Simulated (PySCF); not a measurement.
Input file:

```
{"job": {"kind": "nmr", "xc": "PBE0", "basis": "pcSseg-1"}, "charge": 0, "multiplicity": 1}
F     -3.005228     0.121324    -0.668332
C     -2.294964    -0.425667     0.380925
O     -1.100283    -0.932044    -0.048239
C     -0.156507     0.028738    -0.461842
C      1.156458    -0.595058    -0.951712
C      1.942462     0.346851    -0.025638
C      0.631579     0.783474     0.641231
Cl     0.406632     0.091595     2.260808
H     -2.888755    -1.258838     0.770079
H     -2.194804     0.380059     1.124410
H     -0.610885     0.723330    -1.178069
H      1.352128    -0.504862    -2.015944
H      1.217358    -1.637913    -0.653827
H      2.656371    -0.132974     0.638433
H      2.431829     1.166329    -0.547657
H      0.449010     1.854600     0.723964
```

Launched as:

```sh
OMP_NUM_THREADS=1 python probes_run.py task.json out
```

Geometry: GFN2-xTB.

The calculation used PBE0/pcSseg-1, SCF density, gas phase, non-relativistic (PySCF).

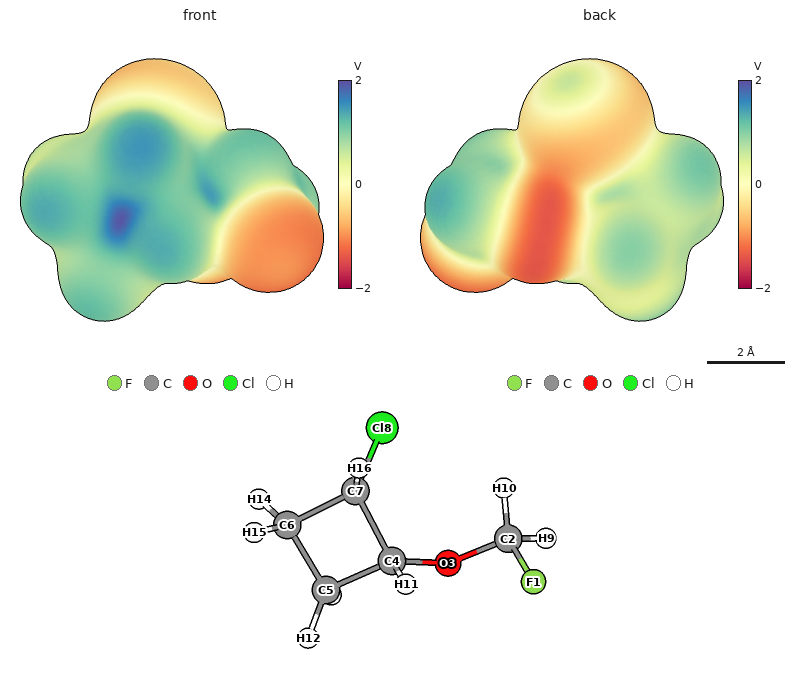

C5H8ClFO. The molecular electrostatic potential painted on the density surface at 0.004 e/bohr³, seen from the front and from behind; the colour scale runs from red (negative) to blue (positive). The bare structure is drawn below in the same view.

Question: Describe the electrostatic potential map.

Answer: The most negative region (about −1.4 V, or −32 kcal/mol for a unit charge) lies over O3, the most positive (about +1.7 V, or +39 kcal/mol for a unit charge) over C4, C5, C6 and C7. Cl8 shows a σ-hole: about +0.6 V, or +14 kcal/mol for a unit charge at the tip opposite its bond, against about −0.4 V, or −9 kcal/mol for a unit charge on its flanks. O3 is a likely acceptor of a hydrogen bond.

Question: How polar is the molecule by this calculation?

Answer: Its dipole moment is 1.83 D.

The PBE0/pcSseg-1 NMR shielding run behind this (16 atoms in its input) took 2.5 min (wall time) on one thread of Intel Xeon at 2.5 GHz, with a peak memory of 0.83 GiB. The host was shared with other jobs, which can slow a run.
